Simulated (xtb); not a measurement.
# Run report: C$_{2}$H$_{8}$NPSi, frequency calculation (part 1 of 2)

- system: C$_{2}$H$_{8}$NPSi
- method: GFN2-xTB (xtb 6.7.1)

The geometry was optimised with GFN2-xTB.

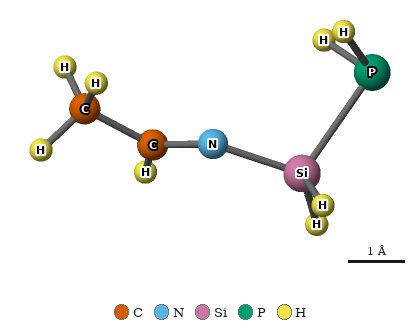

*The input geometry (ball-and-stick view, seen at a tilt).*

Bond lengths as drawn: C–C 1.49 Å, C–H 1.09 to 1.10 Å, C–N 1.25 Å, H–P 1.38 Å, H–Si 1.46 to 1.47 Å, N–Si 1.71 Å and P–Si 2.25 Å.

### Input file (coord)
```
$coord
     -2.879016648129      2.772662861835      1.975992122215  c
     -2.112562629242      0.769666553299      0.157130727263  c
     -0.289997371085     -0.680263610343      0.592277961980  n
      1.267590489876     -3.049923478840     -0.960793453543  si
      5.049329307739     -1.530942722604     -2.167912707432  p
     -4.828987241607      2.464202866512      2.558726967266  h
     -1.653208002868      2.756071066460      3.621924679503  h
     -2.789179068164      4.613879716841      1.059267081898  h
     -3.264086140544      0.663482842356     -1.565222354505  h
      0.122907787146     -4.140219863704     -3.244716447766  h
      1.649806495843     -4.940764541879      1.010436558837  h
      4.129599602883      0.707418974754     -3.157618970682  h
      5.597784520889     -0.405270664687      0.120470040445  h
$end
```

### File xcontrol
```
$hess
   step=0.0002
$end
```

Hardware: 1 thread of Intel Xeon @ 2.50GHz (Skylake/Cascade Lake), 189 GiB of memory available, shared host.

Command:
```bash
xtb coord --gfn 2 --hess -I xcontrol | tee out.txt
```

### The program's output
```
* xtb version 6.7.1
   ID    Z sym.   atoms
    1    6 c      1, 2
    2    7 n      3
    3   14 si     4
    4   15 p      5
    5    1 h      6-13

           -------------------------------------------------
          |                Calculation Setup                |
           -------------------------------------------------

          program call               : xtb coord --gfn 2 --hess -I xcontrol
          coordinate file            : coord
          omp threads                :                     1

           -------------------------------------------------
          |                 G F N 2 - x T B                 |
           -------------------------------------------------

      * Hamiltonian:
        H0-scaling (s, p, d)           1.850000    2.230000    2.230000
        zeta-weighting                 0.500000
      * Dispersion:
        s8                             2.700000
        a1                             0.520000
        a2                             5.000000
        s9                             5.000000
      * Repulsion:
        kExp                           1.500000    1.000000
        rExp                           1.000000
      * Coulomb:
        alpha                          2.000000
        third order                    shell-resolved
        anisotropic                    true
        a3                             3.000000
        a5                             4.000000
        cn-shift                       1.200000
        cn-exp                         4.000000
        max-rad                        5.000000

          ...................................................
          :                      SETUP                      :
          :.................................................:
          :  # basis functions                  40          :
          :  # atomic orbitals                  38          :
          :  # shells                           20          :
          :  # electrons                        30          :
          :  max. iterations                   250          :
          :  Hamiltonian                  GFN2-xTB          :
          :  restarted?                      false          :
          :  GBSA solvation                  false          :
          :  PC potential                    false          :
          :  electronic temp.          300.0000000     K    :
          :  accuracy                    1.0000000          :
          :  -> integral cutoff          0.2500000E+02      :
          :  -> integral neglect         0.1000000E-07      :
          :  -> SCF convergence          0.1000000E-05 Eh   :
          :  -> wf. convergence          0.1000000E-03 e    :
          :  Broyden damping             0.4000000          :
          :  net charge                          0          :
          :  unpaired electrons                  0          :
          ...................................................

 iter      E             dE          RMSdq      gap      omega  full diag
   1    -15.6424870 -0.156425E+02  0.641E+00    3.28       0.0  T
   2    -15.7122298 -0.697428E-01  0.308E+00    3.21       1.0  T
   3    -15.7136678 -0.143798E-02  0.196E+00    2.82       1.0  T
   4    -15.7160579 -0.239013E-02  0.734E-01    2.91       1.0  T
   5    -15.7166411 -0.583185E-03  0.515E-01    2.88       1.0  T
   6    -15.7168154 -0.174320E-03  0.172E-01    2.89       1.0  T
   7    -15.7168893 -0.739216E-04  0.893E-02    2.87       1.0  T
   8    -15.7169122 -0.228618E-04  0.505E-02    2.89       1.0  T
   9    -15.7169121  0.834979E-07  0.208E-02    2.89       1.3  T
  10    -15.7169133 -0.122688E-05  0.569E-03    2.89       4.9  T
  11    -15.7169133 -0.179974E-07  0.271E-03    2.89      10.3  T
  12    -15.7169133 -0.107779E-07  0.106E-03    2.89      26.2  T
  13    -15.7169133 -0.427214E-09  0.351E-04    2.89      78.9  T
  14    -15.7169133 -0.608111E-09  0.928E-05    2.89     298.7  T

   *** convergence criteria satisfied after 14 iterations ***

         #    Occupation            Energy/Eh            Energy/eV
      -------------------------------------------------------------
         1        2.0000           -0.7314948             -19.9050
       ...           ...                  ...                  ...
         9        2.0000           -0.4646842             -12.6447
        10        2.0000           -0.4628712             -12.5954
        11        2.0000           -0.4548439             -12.3769
        12        2.0000           -0.4270792             -11.6214
        13        2.0000           -0.4230188             -11.5109
        14        2.0000           -0.3778945             -10.2830
        15        2.0000           -0.3708463             -10.0912 (HOMO)
        16                         -0.2647270              -7.2036 (LUMO)
        17                         -0.1948168              -5.3012
        18                         -0.1780385              -4.8447
        19                         -0.1653623              -4.4997
        20                         -0.1399878              -3.8093
       ...                                ...                  ...
        38                          0.9990701              27.1861
      -------------------------------------------------------------
                  HL-Gap            0.1061193 Eh            2.8877 eV
             Fermi-level           -0.3177867 Eh           -8.6474 eV

 SCC (total)                   0 d,  0 h,  0 min,  0.025 sec
 SCC setup                      ...        0 min,  0.000 sec (  0.769%)
 Dispersion                     ...        0 min,  0.000 sec (  0.488%)
 classical contributions        ...        0 min,  0.000 sec (  0.160%)
 integral evaluation            ...        0 min,  0.003 sec ( 12.828%)
 iterations                     ...        0 min,  0.014 sec ( 56.562%)
 molecular gradient             ...        0 min,  0.007 sec ( 28.156%)
 printout                       ...        0 min,  0.000 sec (  0.941%)

         :::::::::::::::::::::::::::::::::::::::::::::::::::::
         ::                     SUMMARY                     ::
         :::::::::::::::::::::::::::::::::::::::::::::::::::::
         :: total energy             -15.521565681657 Eh    ::
         :: gradient norm              0.000133558935 Eh/a0 ::
         :: HOMO-LUMO gap              2.887653109085 eV    ::
         ::.................................................::
         :: SCC energy               -15.716894412567 Eh    ::
         :: -> isotropic ES            0.023279031675 Eh    ::
         :: -> anisotropic ES          0.002589796623 Eh    ::
         :: -> anisotropic XC          0.010796972974 Eh    ::
         :: -> dispersion             -0.008234965790 Eh    ::
         :: repulsion energy           0.195328730910 Eh    ::
         :: add. restraining           0.000000000000 Eh    ::
         :: total charge               0.000000000000 e     ::
         :::::::::::::::::::::::::::::::::::::::::::::::::::::

           -------------------------------------------------
          |                Numerical Hessian                |
           -------------------------------------------------
step length          :   0.00020
SCC accuracy         :   0.30000
Hessian scale factor :   1.00000
frozen atoms in %    :   0.00000    0
RMS gradient         :   0.00013
estimated CPU  time      0.02 min

writing file <hessian>.

 projected vibrational frequencies (cm⁻¹)
eigval :       -0.00    -0.00     0.00     0.00     0.00     0.00
eigval :       66.25    77.22    99.70   160.14   167.16   243.96
eigval :      410.41   457.06   477.75   569.67   639.15   701.79
eigval :      722.67   768.15   793.61   800.45  1017.36  1020.21
eigval :     1116.43  1148.55  1334.32  1376.90  1453.14  1453.97
eigval :     1744.42  2186.23  2282.97  2313.04  2401.85  2835.40
eigval :     3005.00  3014.33  3060.97
           -------------------------------------------------
          |                Property Printout                |
           -------------------------------------------------

    * Orbital Energies and Occupations

         #    Occupation            Energy/Eh            Energy/eV
      -------------------------------------------------------------
         1        2.0000           -0.7314945             -19.9050
       ...           ...                  ...                  ...
         3        2.0000           -0.6274959             -17.0750
         4        2.0000           -0.6077140             -16.5367
         5        2.0000           -0.5594183             -15.2225
         6        2.0000           -0.5167935             -14.0627
         7        2.0000           -0.5155071             -14.0277
         8        2.0000           -0.4848077             -13.1923
         9        2.0000           -0.4646841             -12.6447
        10        2.0000           -0.4628712             -12.5954
        11        2.0000           -0.4548441             -12.3769
        12        2.0000           -0.4270790             -11.6214
        13        2.0000           -0.4230189             -11.5109
        14        2.0000           -0.3778946             -10.2830
        15        2.0000           -0.3708463             -10.0912 (HOMO)
        16                         -0.2647270              -7.2036 (LUMO)
        17                         -0.1948168              -5.3012
        18                         -0.1780381              -4.8447
        19                         -0.1653619              -4.4997
        20                         -0.1399872              -3.8092
        21                         -0.1317850              -3.5861
        22                         -0.0484257              -1.3177
        23                         -0.0178820              -0.4866
        24                         -0.0090513              -0.2463
        25                          0.0778097               2.1173
        26                          0.0977750               2.6606
       ...                                ...                  ...
        38                          0.9990701              27.1861
      -------------------------------------------------------------
                  HL-Gap            0.1061193 Eh            2.8877 eV
             Fermi-level           -0.3177866 Eh           -8.6474 eV

     #   Z          covCN         q      C6AA      α(0)
     1   6 c        3.758    -0.119    22.838     6.813
     2   6 c        2.853     0.100    25.787     8.323
     3   7 n        1.738    -0.280    28.032     7.835
     4  14 si       3.626     0.475    98.382    19.031
     5  15 p        2.882    -0.300   174.442    23.733
     6   1 h        0.925     0.066     2.127     2.281
     7   1 h        0.925     0.070     2.085     2.258
     8   1 h        0.925     0.066     2.131     2.283
     9   1 h        0.924     0.011     2.878     2.653
    10   1 h        0.917    -0.081     4.944     3.478
    11   1 h        0.919    -0.076     4.793     3.424
    12   1 h        0.977     0.028     2.605     2.522
    13   1 h        0.977     0.041     2.433     2.437

 Mol. C6AA /au·bohr⁶  :       2666.032625
 Mol. C8AA /au·bohr⁸  :      93472.584539
 Mol. α(0) /au        :         87.071294
```
